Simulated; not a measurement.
# Sc3Al: what a guessed cell relaxes into

Aim: relax a trial structure of Sc3Al and see where it ends, then test the end with a random kick.

Program: an electronic-structure code. Level of theory: DFT PBE, scalar-relativistic, plane waves, PAW. These are calculated values, not measurements.

**1. The system as given**

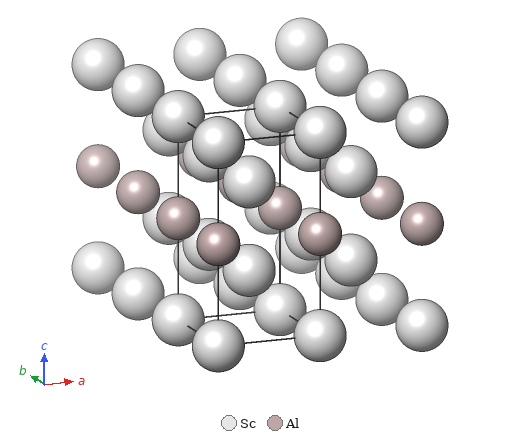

The starting structure, seen slightly off an axis (scandium white, aluminium light grey). 2×3×1 cells are drawn. Atoms on the faces are drawn again on the opposite ones.

As a file:

```
CELL_PARAMETERS angstrom
3.54316 0.00000 0.00000
0.00000 3.54316 0.00000
0.00000 0.00000 6.80838
ATOMIC_POSITIONS crystal
Sc 0.50000 0.50000 0.71760
Sc 0.50000 0.50000 0.28240
Sc 0.00000 0.00000 0.00000
Al 0.00000 0.00000 0.50000
```

A structure generator made this guess: random cell by space group and Wyckoff sites (P4/mmm, No. 123). Lengths come from tabulated atomic sizes and are only a guess.

**2. A first look at the guess**

input.yaml reads:

```yaml
crystal:
  lattice:
    - [3.54316415, 0.0, 0.0]
    - [0.0, 3.54316415, 0.0]
    - [0.0, 0.0, 6.80838451]
  atoms:
    - { symbol: Sc, position: [0.5, 0.5, 0.71760231] }
    - { symbol: Sc, position: [0.5, 0.5, 0.28239769] }
    - { symbol: Sc, position: [0.0, 0.0, 0.0] }
    - { symbol: Al, position: [0.0, 0.0, 0.5] }
basis:
  ecutwfc: 420
kpoints:
  mp_grid: { grid: [6, 6, 4] }
hamiltonian:
  xc: pbe
scf:
  occupations: { method: gaussian, width: 0.1 }
  lower_state_search: "off"
output:
  forces: true
  stress: true
  eigenvalues: true
```

Run with:

```bash
$ dft run input.yaml --threads 1 --pin off --max-ram 2560MiB --backend cpu --events-out ev --progress --plain --runs-dir out
```

Log, shortened:

```text
[...]
SCF converged after 6 iterations
Free energy (F): -6945.454219 eV
[...]
E sigma→0 (E₀):  -6945.431602 eV
Entropy (-TS):   -0.045235 eV (-11.309 meV/atom)
Fermi energy:    9.585088 eV
[...]
--- Forces (eV/Å), atoms counted from 1 ---
  atom   1  Sc    -0.00000000     0.00000000     0.52370220
  atom   2  Sc    -0.00000000     0.00000000    -0.52370220
  atom   3  Sc     0.00000000     0.00000000     0.00000000
  atom   4  Al     0.00000000     0.00000000     0.00000000
[...]
--- Stress (GPa, compression-positive) ---
        1.537251       0.000000       0.000000
        0.000000       1.537251       0.000000
        0.000000       0.000000       5.684425
  P = ⅓ Tr σ = 2.9196 GPa (29.196 kbar)
--- Band table (eV; the first three rows and the last of 30) ---
  k-point 0: bands = ["-39.8009", "-39.6802", "-39.6630", "-18.5208", "-18.4897", "-18.4309", "-18.4309", "-18.2568", "-18.2568", "-18.2248", "-18.2248", "-18.1742", "2.4001", "6.3637", "6.5394", "8.6580", "8.9800", "10.3272", "10.4829", "10.4829", "11.0876", "11.2662"]
[...]
```

Run time: 3 s. Hardware: 1 thread of Intel Xeon Platinum 8259CL at 2.50GHz (Skylake/Cascade Lake), shared host; peak memory 0.41 GiB.

The probe gives pressure 2.9 GPa, largest force 0.52 eV/Å, gap on this mesh none (metal). A cheap, loose relaxation comes first.

**3. Rough relaxation on the coarse mesh**

Changes to input.yaml since step 2:

```diff
@@ -23 +23,6 @@
   eigenvalues: true
+relax:
+  adjacent_minimum: "off"
+  f_tol: 0.04
+  max_steps: 70
+  cell: { stress_tol: 0.4 }
```

Run with:

```bash
$ dft run input.yaml --threads 1 --pin off --max-ram 2560MiB --backend cpu --events-out ev --progress --plain --runs-dir out
```

Log:

```text
Warning: RAYON_NUM_THREADS=1 ignored (pool sized by the plan → 1); use --threads N
Engine: dft, x86_64-unknown-linux-gnu
Pseudopotentials: kind: paw
Pseudopotential: Sc, paw, valence charge 11, recommended cutoff 420 eV (normal), Sc.paw
Pseudopotential: Al, paw, valence charge 3, recommended cutoff 420 eV (normal), Al.paw
Functional definition: PBE
  parameter kappa = 0.804
  parameter beta = 0.06672455060314922
  exchange = pbe_x(kappa = kappa, mu = beta*pi^2/3)
  correlation = pbe_c(beta = beta)
Crystal: 4 atoms, lattice volume = 85.473 Å³
Basis set: ecut = 420 eV, 1667 PW (Γ), exchange–correlation on 48×48×96 points (8 copies of the dense FFT grid, shifted against one another)
Bands: 22, of which v1, the nominal top of the filled ones, is band 18 counted from 1 (17 counted from 0)
Symmetry: 16 space group operations
Space group: P4/mmm (ITA 123), of the structure as read, at distance tolerance 4.4e-5 Å
k-points: 30 of 144
Non-local potential: Sc, projectors of the file, l = 0: 3, l = 1: 2, l = 2: 3, l = 3: 1
Non-local potential: Al, projectors of the file, l = 0: 2, l = 1: 2, l = 2: 1
PAW form: soft (Blöchl's): semilocal exchange-correlation on the pseudo side does not see the compensation charge
PAW one-centre angular grid: Sc, 590 points (default); XC on 64 Gauss nodes
PAW one-centre angular grid: Al, 110 points (default); XC on 64 Gauss nodes
Initial density: superposition of atomic densities (neutral atoms: chi_scale 0, normalization atom), corrected by the library's trained network
Initial wavefunctions: pseudopotential atomic-orbital guess
Functional: x = pbe(κ = 0.804, μ = 0.2195149727645171), c = pbe(β = 0.06672455060314922)
SCF iter   1: F=—  HF=-6945.460471 eV  |F-HF|=—  |Δ(HF+E_count)|=         —  Δρ=4.67e-3  dr2=5.83e-2  ethr=1.77e-3  ⟨swp⟩=4.5  Hψ=2860  notcnv=0
preconditioner: auto → Kerker (q_TF=auto, 2.362 Å⁻¹)  [metal: Δε(μ)=0.016 eV  Ē_g=2.766 eV  σ=0.100 eV  W_gap=0.09  n_scr=16 (ndim 8)  ℏωp=13.9 eV  f_vac=0.000  D(μ)=9.45/eV (n_scr^D=140)]
SCF iter   2: F=—  HF=-6945.454932 eV  |F-HF|=—  |Δ(HF+E_count)|=   5.54e-3  Δρ=1.82e-3  dr2=7.81e-3  ethr=1.62e-4  ⟨swp⟩=1.1  Hψ=906  notcnv=0
SCF iter   3: F=—  HF=-6945.454235 eV  |F-HF|=—  |Δ(HF+E_count)|=   6.97e-4  Δρ=5.86e-4  dr2=3.88e-4  ethr=2.17e-5  ⟨swp⟩=2.0  Hψ=749  notcnv=0
SCF iter   4: F=—  HF=-6945.454208 eV  |F-HF|=—  |Δ(HF+E_count)|=   2.70e-5  Δρ=1.21e-4  dr2=1.47e-5  ethr=1.08e-6  ⟨swp⟩=2.0  Hψ=772  notcnv=0
SCF iter   5: F=—  HF=-6945.454219 eV  |F-HF|=—  |Δ(HF+E_count)|=   1.12e-5  Δρ=2.61e-5  dr2=6.27e-7  ethr=4.08e-8  ⟨swp⟩=2.2  Hψ=827  notcnv=0
SCF iter   6: F=-6945.454219 eV  HF=-6945.454219 eV  |F-HF|=1.42e-8  |Δ(HF+E_count)|=   3.45e-8  Δρ=6.74e-6  dr2=2.91e-8  ethr=2.78e-10  ⟨swp⟩=5.3  Hψ=2432  notcnv=0
SCF 1 converged in 6 iterations: F = -6945.454219 eV  dr2 = 2.91e-8
relax step   1: F+E_penalty+E_count = -6945.45421911 eV  Δ(F+E_penalty+E_count) = +0.000e0 eV  max|allowed force component| = 5.237e-1 eV/Å  Δτ_max = 0.0000 Å  P = +2.920 GPa  Ω = 85.473 Å³  (6 SCF iters, dr2 threshold 1.00e-7 eV, accepted)
Crystal: 4 atoms, lattice volume = 90.021 Å³
Basis set: ecut = 420 eV, 1779 PW (Γ), exchange–correlation on 48×48×96 points (8 copies of the dense FFT grid, shifted against one another)
Initial density: handed on by an earlier stage of this run
Initial wavefunctions: those handed on with the density
SCF iter   1: F=—  HF=-6945.675802 eV  |F-HF|=—  |Δ(HF+E_count)|=         —  Δρ=1.41e-2  dr2=1.19e0  ethr=3.10e-3  ⟨swp⟩=7.3  Hψ=3059  notcnv=0
preconditioner: auto → Kerker (q_TF=auto, 2.342 Å⁻¹)  [metal: Δε(μ)=0.015 eV  Ē_g=2.678 eV  σ=0.100 eV  W_gap=0.08  n_scr=16 (ndim 8)  ℏωp=13.6 eV  f_vac=0.000  D(μ)=10.09/eV (n_scr^D=150)]
SCF iter   2: F=—  HF=-6945.594995 eV  |F-HF|=—  |Δ(HF+E_count)|=   8.08e-2  Δρ=5.34e-3  dr2=2.31e-1  ethr=3.10e-3  ⟨swp⟩=1.5  Hψ=928  notcnv=0
SCF iter   3: F=—  HF=-6945.574063 eV  |F-HF|=—  |Δ(HF+E_count)|=   2.09e-2  Δρ=1.21e-3  dr2=5.28e-3  ethr=6.41e-4  ⟨swp⟩=2.0  Hψ=768  notcnv=0  defer=1
SCF iter   4: F=—  HF=-6945.573492 eV  |F-HF|=—  |Δ(HF+E_count)|=   5.71e-4  Δρ=3.06e-4  dr2=1.13e-4  ethr=1.47e-5  ⟨swp⟩=2.0  Hψ=819  notcnv=0  defer=1
SCF iter   5: F=—  HF=-6945.573464 eV  |F-HF|=—  |Δ(HF+E_count)|=   2.73e-5  Δρ=7.02e-5  dr2=6.14e-6  ethr=3.13e-7  ⟨swp⟩=2.0  Hψ=833  notcnv=0  defer=1
SCF iter   6: F=—  HF=-6945.573464 eV  |F-HF|=—  |Δ(HF+E_count)|=   9.29e-7  Δρ=1.48e-5  dr2=4.32e-7  ethr=1.11e-9  ⟨swp⟩=6.6  Hψ=2843  notcnv=0
SCF iter   7: F=-6945.573463 eV  HF=-6945.573463 eV  |F-HF|=1.60e-8  |Δ(HF+E_count)|=   5.00e-8  Δρ=3.72e-6  dr2=2.20e-8  ethr=1.11e-9  ⟨swp⟩=3.5  Hψ=2018  notcnv=0
the search or the solves at the SCF's close seem to have found levels that the self-consistency loop had missed (the run counts 1). By its estimate they hold under 1e-12 electrons; where the run keeps them, the occupations were computed again with them
SCF 2 converged in 7 iterations: F = -6945.573463 eV  dr2 = 2.20e-8
relax step   2: F+E_penalty+E_count = -6945.57346347 eV  Δ(F+E_penalty+E_count) = -1.192e-1 eV  max|allowed force component| = 6.944e-2 eV/Å  Δτ_max = 0.0890 Å  P = -0.861 GPa  Ω = 90.021 Å³  energy of the carried Pulay correction = -9.286e-4 eV  (7 SCF iters, dr2 threshold 4.00e-7 eV, accepted)
Crystal: 4 atoms, lattice volume = 89.357 Å³
Basis set: ecut = 420 eV, 1717 PW (Γ), exchange–correlation on 48×48×96 points (8 copies of the dense FFT grid, shifted against one another)
iter 1 solved again at ethr=1.76e-4 eV; its pass at ethr=3.10e-3 eV (dr2=6.33e-2 eV) is discarded
SCF iter   1: F=—  HF=-6945.659725 eV  |F-HF|=—  |Δ(HF+E_count)|=         —  Δρ=4.24e-3  dr2=6.28e-2  ethr=1.76e-4  ⟨swp⟩=1.0  Hψ=3934  notcnv=0
preconditioner: auto → Kerker (q_TF=auto, 2.345 Å⁻¹)  [metal: Δε(μ)=0.032 eV  Ē_g=2.782 eV  σ=0.100 eV  W_gap=0.18  n_scr=16 (ndim 8)  ℏωp=13.6 eV  f_vac=0.000  D(μ)=7.57/eV (n_scr^D=84)]
SCF iter   2: F=—  HF=-6945.655390 eV  |F-HF|=—  |Δ(HF+E_count)|=   4.34e-3  Δρ=1.83e-3  dr2=1.17e-2  ethr=1.75e-4  ⟨swp⟩=1.7  Hψ=690  notcnv=0
SCF iter   3: F=—  HF=-6945.654400 eV  |F-HF|=—  |Δ(HF+E_count)|=   9.90e-4  Δρ=4.55e-4  dr2=4.19e-4  ethr=3.24e-5  ⟨swp⟩=2.0  Hψ=748  notcnv=0
SCF iter   4: F=—  HF=-6945.654358 eV  |F-HF|=—  |Δ(HF+E_count)|=   4.25e-5  Δρ=7.87e-5  dr2=8.55e-6  ethr=1.16e-6  ⟨swp⟩=2.0  Hψ=805  notcnv=0
SCF iter   5: F=—  HF=-6945.654371 eV  |F-HF|=—  |Δ(HF+E_count)|=   1.35e-5  Δρ=1.82e-5  dr2=2.80e-7  ethr=2.38e-8  ⟨swp⟩=2.0  Hψ=842  notcnv=0
SCF iter   6: F=-6945.654371 eV  HF=-6945.654371 eV  |F-HF|=1.09e-8  |Δ(HF+E_count)|=   3.02e-8  Δρ=4.29e-6  dr2=2.02e-8  ethr=7.78e-10  ⟨swp⟩=3.1  Hψ=2629  notcnv=0
SCF 3 converged in 6 iterations: F = -6945.654371 eV  dr2 = 2.02e-8
relax step   3: F+E_penalty+E_count = -6945.65437106 eV  Δ(F+E_penalty+E_count) = -8.091e-2 eV  max|allowed force component| = 2.116e-1 eV/Å  Δτ_max = 0.0147 Å  P = -0.659 GPa  Ω = 89.357 Å³  energy of the carried Pulay correction = -7.960e-4 eV  (6 SCF iters, dr2 threshold 4.00e-7 eV, accepted)
[... from here on, the SCF cycles and remarks between the steps are left out ...]
relax step   4: F+E_penalty+E_count = -6945.73890816 eV  Δ(F+E_penalty+E_count) = -8.454e-2 eV  max|allowed force component| = 2.063e-3 eV/Å  Δτ_max = 0.0588 Å  P = -0.667 GPa  Ω = 89.571 Å³  energy of the carried Pulay correction = -8.390e-4 eV  (6 SCF iters, dr2 threshold 4.00e-7 eV, accepted)
relax step   5: F+E_penalty+E_count = -6945.78059014 eV  Δ(F+E_penalty+E_count) = -4.168e-2 eV  max|allowed force component| = 1.266e-2 eV/Å  Δτ_max = 0.0011 Å  P = +1.398 GPa  Ω = 86.772 Å³  energy of the carried Pulay correction = -2.703e-4 eV  (6 SCF iters, dr2 threshold 4.00e-7 eV, accepted)
relax step   6: F+E_penalty+E_count = -6945.78676616 eV  Δ(F+E_penalty+E_count) = -6.176e-3 eV  max|allowed force component| = 1.260e-1 eV/Å  Δτ_max = 0.0178 Å  P = -0.784 GPa  Ω = 89.268 Å³  energy of the carried Pulay correction = -7.782e-4 eV  (6 SCF iters, dr2 threshold 4.00e-7 eV, accepted)
relax step   7: F+E_penalty+E_count = -6945.79309549 eV  Δ(F+E_penalty+E_count) = -6.329e-3 eV  max|allowed force component| = 2.364e-3 eV/Å  Δτ_max = 0.0207 Å  P = +0.060 GPa  Ω = 88.346 Å³  energy of the carried Pulay correction = -5.923e-4 eV  (6 SCF iters, dr2 threshold 4.00e-7 eV, accepted)
relax step   8: F+E_penalty+E_count = -6945.81292296 eV  Δ(F+E_penalty+E_count) = -1.983e-2 eV  max|allowed force component| = 3.779e-3 eV/Å  Δτ_max = 0.0000 Å  P = +0.381 GPa  Ω = 88.346 Å³  stress off target by 9.89e-1 GPa  SCF on the basis re-selected at this cell (its energy is not comparable with the rows above)  (6 SCF iters)
relax step   9: F+E_penalty+E_count = -6945.82149923 eV  Δ(F+E_penalty+E_count) = -8.576e-3 eV  max|allowed force component| = 8.767e-3 eV/Å  Δτ_max = 0.0026 Å  P = +0.213 GPa  Ω = 88.570 Å³  energy of the carried Pulay correction = -6.449e-5 eV  (6 SCF iters, dr2 threshold 4.00e-7 eV, accepted)
relax step  10: F+E_penalty+E_count = -6945.82241324 eV  Δ(F+E_penalty+E_count) = -9.140e-4 eV  max|allowed force component| = 7.032e-4 eV/Å  Δτ_max = 0.0006 Å  P = -0.002 GPa  Ω = 88.825 Å³  energy of the carried Pulay correction = -1.266e-4 eV  (6 SCF iters, dr2 threshold 4.00e-7 eV, accepted)
iter 1 solved again at ethr=3.15e-7 eV; its pass at ethr=3.10e-3 eV (dr2=1.13e-4 eV) is discarded
SCF iter   1: F=—  HF=-6945.822601 eV  |F-HF|=—  |Δ(HF+E_count)|=         —  Δρ=4.68e-5  dr2=2.34e-7  ethr=3.15e-7  ⟨swp⟩=2.9  Hψ=4414  notcnv=0
preconditioner: auto → Kerker (q_TF=auto, 2.347 Å⁻¹)  [metal: Δε(μ)=0.038 eV  Ē_g=2.857 eV  σ=0.100 eV  W_gap=0.21  n_scr=18 (ndim 8)  ℏωp=13.6 eV  f_vac=0.000  D(μ)=4.22/eV (n_scr^D=40)]
SCF iter   2: F=—  HF=-6945.822626 eV  |F-HF|=—  |Δ(HF+E_count)|=   2.47e-5  Δρ=2.43e-5  dr2=6.10e-8  ethr=6.51e-10  ⟨swp⟩=2.4  Hψ=1035  notcnv=0
iter 3 did not close the SCF: its close was put off for the readings that it lacked (scf_convergence_deferred on its scf_iter line)
SCF iter   3: F=-6945.822626 eV  HF=-6945.822626 eV  |F-HF|=8.56e-10  |Δ(HF+E_count)|=   2.89e-7  Δρ=1.91e-6  dr2=1.36e-9  ethr=1.70e-10  ⟨swp⟩=2.2  Hψ=1102  notcnv=0
iter 4 did not close the SCF: its close was put off for the readings that it lacked (scf_convergence_deferred on its scf_iter line)
SCF iter   4: F=-6945.822626 eV  HF=-6945.822626 eV  |F-HF|=1.73e-11  |Δ(HF+E_count)|=   1.51e-9  Δρ=3.71e-7  dr2=5.69e-11  ethr=3.78e-12  ⟨swp⟩=2.4  Hψ=825  notcnv=0
iter 5 did not close the SCF: its close was put off for the readings that it lacked (scf_convergence_deferred on its scf_iter line)
SCF iter   5: F=-6945.822626 eV  HF=-6945.822626 eV  |F-HF|=3.64e-12  |Δ(HF+E_count)|=  3.18e-11  Δρ=5.36e-8  dr2=3.20e-12  ethr=1.00e-12  ⟨swp⟩=1.0  Hψ=660  notcnv=0
iter 6 did not close the SCF: its close was put off for the readings that it lacked (scf_convergence_deferred on its scf_iter line)
SCF iter   6: F=-6945.822626 eV  HF=-6945.822626 eV  |F-HF|=1.82e-12  |Δ(HF+E_count)|=  1.82e-12  Δρ=1.40e-8  dr2=2.35e-13  ethr=1.00e-12  ⟨swp⟩=1.0  Hψ=660  notcnv=0
SCF iter   7: F=-6945.822626 eV  HF=-6945.822626 eV  |F-HF|=1.82e-12  |Δ(HF+E_count)|=    0.00e0  Δρ=3.01e-9  dr2=6.17e-15  ethr=1.00e-12  ⟨swp⟩=1.0  Hψ=1440  notcnv=0
SCF 11 converged in 7 iterations: F = -6945.822626 eV  dr2 = 6.17e-15
relax step  11: F+E_penalty+E_count = -6945.82262608 eV  Δ(F+E_penalty+E_count) = -2.128e-4 eV  max|allowed force component| = 6.796e-4 eV/Å  Δτ_max = 0.0000 Å  P = -0.002 GPa  Ω = 88.825 Å³  stress off target by 6.03e-2 GPa  SCF on the basis re-selected at this cell (its energy is not comparable with the rows above)  (7 SCF iters)
basis re-selected at this cell: Δ(F+E_penalty+E_count) = -2.128e-4 eV, ΔP = -0.000 GPa vs the last step (what re-selecting the basis moved, of the pressure what is left beyond the Pulay correction that the steps carried, after the strain that the cell walked since its last selection, with what the two solves' SCF thresholds leave and, on support functions, any second-order correction that the steps lacked; it is no measure of the basis error at this ecutwfc). This SCF's stress stands 6.03e-2 GPa from its target on what of the cell is left free (relax.cell.stress_tol is 4.00e-1 GPa) and its largest allowed force component is 6.80e-4 eV/Å (relax.f_tol is 4.00e-2 eV/Å): within both
SCF converged after 7 iterations
Free energy (F): -6945.822626 eV
Harris-Foulkes:  -6945.822626 eV  (|F-HF|=1.82e-12)
Internal energy: -6945.801538 eV  (E = F + TS)
E sigma→0 (E₀):  -6945.812082 eV
Entropy (-TS):   -0.021088 eV (-5.272 meV/atom)
Fermi energy:    9.160399 eV
--- Per-component energies (eV) ---
  E_band       = -495.768467
  E_kinetic    = 804.139834
  E_local      = -2741.748518  (includes V_loc(G=0)·N_el)
  E_nonlocal   = 259.736454
  E_hartree    = 974.837728
  E_xc         = -352.205501
  E_vxc        = -415.712687  (∫ρ·V_xc dr)
  E_paw        = -3333.892715  (= ΣΔE_a)
  E_vpaw       = -351.859032  (= ΣTr[D̂ρ^β])
  E_aug_tail   = 0.000029  (compensation charges beyond the density's cutoff)
  E_ewald      = -2556.668849
  E_smearing   = -0.021088  (= −TS)
  E_closure    = 0.000000  (closes the sum)
  Σ components = -6945.822626   (vs F -6945.822626, Δ=0.00e0)
--- Forces (eV/Å), atoms counted from 1 ---
  atom   1  Sc     0.00000000     0.00000000     0.00067960
  atom   2  Sc     0.00000000     0.00000000    -0.00067960
  atom   3  Sc    -0.00000000    -0.00000000     0.00000000
  atom   4  Al     0.00000000     0.00000000     0.00000000
  max |Σ_I F_I| component: 9.86e-32 eV/Å
--- Stress (GPa, compression-positive) ---
        0.026752       0.000000       0.000000
        0.000000       0.026752       0.000000
        0.000000       0.000000      -0.060268
  P = ⅓ Tr σ = -0.0023 GPa (-0.023 kbar)
--- Band table (eV; the first three rows and the last of 30) ---
  k-point 0: bands = ["-40.2808", "-40.2700", "-40.2056", "-19.0096", "-18.9358", "-18.7967", "-18.7967", "-18.7728", "-18.7728", "-18.7448", "-18.6942", "-18.6942", "1.7080", "5.2012", "5.2228", "7.9372", "8.7238", "9.3994", "10.0343", "10.3246", "11.1168", "11.1168"]
  k-point 1: bands = ["-40.2803", "-40.2706", "-40.2055", "-19.0184", "-18.9224", "-18.7961", "-18.7961", "-18.7736", "-18.7736", "-18.7493", "-18.6941", "-18.6941", "1.7385", "4.5382", "6.0882", "7.7599", "8.7688", "9.2855", "10.1125", "10.2981", "10.8558", "10.9207"]
  k-point 2: bands = ["-40.2797", "-40.2713", "-40.2054", "-19.0254", "-18.9105", "-18.7955", "-18.7955", "-18.7744", "-18.7744", "-18.7543", "-18.6939", "-18.6939", "1.7709", "4.2779", "6.7243", "7.4018", "8.8333", "9.1661", "10.1767", "10.3342", "10.5443", "10.8431"]
  k-point 29: bands = ["-40.2217", "-40.2206", "-40.1664", "-19.0404", "-19.0404", "-18.9964", "-18.9964", "-18.8868", "-18.8868", "-18.8721", "-18.8542", "-18.7920", "6.4273", "7.3658", "7.3884", "7.3884", "8.0649", "9.1696", "9.1696", "9.6853", "9.6853", "9.7056"]
--- Relaxed structure (9 steps of the walk, 9 accepted, 2 SCFs on fresh bases) ---
  F+E_penalty+E_count = -6945.82262608 eV   max|allowed force component| = 6.796e-4 eV/Å   (the final SCF, on the basis selected at the relaxed cell)
  cell:  # Å, volume = 88.8254 Å³
    - [3.207317403588883, 1.2344677646303776e-33, 0.0]
    - [6.148133572865018e-34, 3.207317403588883, 0.0]
    - [0.0, 0.0, 8.634820713875108]
  atoms:
    - { symbol: Sc, position: [0.5, 0.5, 0.7236326135075853] }
    - { symbol: Sc, position: [0.5, 0.5, 0.2763673864924145] }
    - { symbol: Sc, position: [1.8759264250541547e-34, -4.405826069029282e-36, 3.9811286028758106e-21] }
    - { symbol: Al, position: [-8.588706722517324e-35, 2.1763719136168743e-36, 0.4999999999999999] }
```

It took 40 s on 1 thread of Intel Xeon Platinum 8259CL at 2.50GHz (Skylake/Cascade Lake), shared host; peak memory 0.44 GiB.

Relaxation path:

| step | energy from step 1 (eV/cell) | largest force component (eV/Å) | pressure (GPa) | volume (Å³) |
| --- | --- | --- | --- | --- |
| 1 | 0.0000 | 0.5237 | 2.92 | 85.47 |
| 2 | -0.1192 | 0.0694 | -0.86 | 90.02 |
| 3 | -0.2002 | 0.2116 | -0.66 | 89.36 |
| 4 | -0.2847 | 0.0021 | -0.67 | 89.57 |
| 5 | -0.3264 | 0.0127 | 1.40 | 86.77 |
| 6 | -0.3325 | 0.1260 | -0.78 | 89.27 |
| 7 | -0.3389 | 0.0024 | 0.06 | 88.35 |
| 8 | -0.3587 | 0.0038 | 0.38 | 88.35 |
| 9 | -0.3673 | 0.0088 | 0.21 | 88.57 |
| 10 | -0.3682 | 0.0007 | 0.00 | 88.83 |
| 11 | -0.3684 | 0.0007 | 0.00 | 88.83 |

Step 1 is the start. Steps 8, 11 each repeat the geometry before them on a plane-wave basis chosen anew, so the energy can jump there without any move.

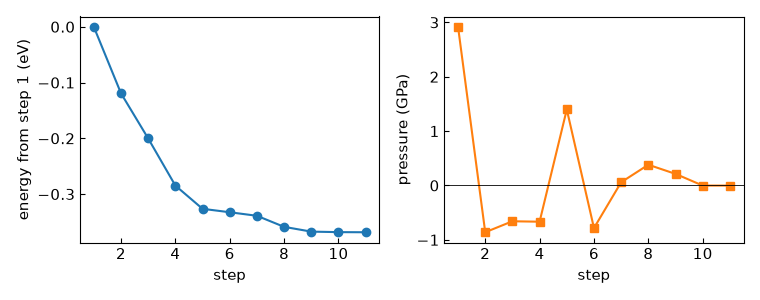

Energy and pressure along the relaxation.

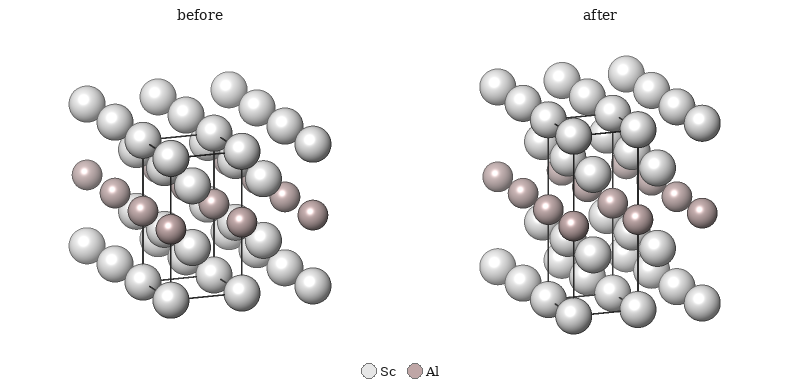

The structure before (left) and after (right) the relaxation, drawn at the same scale.

|  | before | after | change |
| --- | --- | --- | --- |
| a (Å) | 3.543 | 3.207 | -9.5 % |
| b (Å) | 3.543 | 3.207 | -9.5 % |
| c (Å) | 6.808 | 8.635 | +26.8 % |
| volume (Å³/atom) | 21.37 | 22.21 | +3.9 % |
| shortest distance (Å) | 2.911 | 2.979 | +2.3 % |
| space group (0.01 Å) | P4/mmm | P4/mmm | same |

The run keeps the 16 symmetry operations of the start, so it could not have lowered the symmetry.

[end of part 1 of 4]
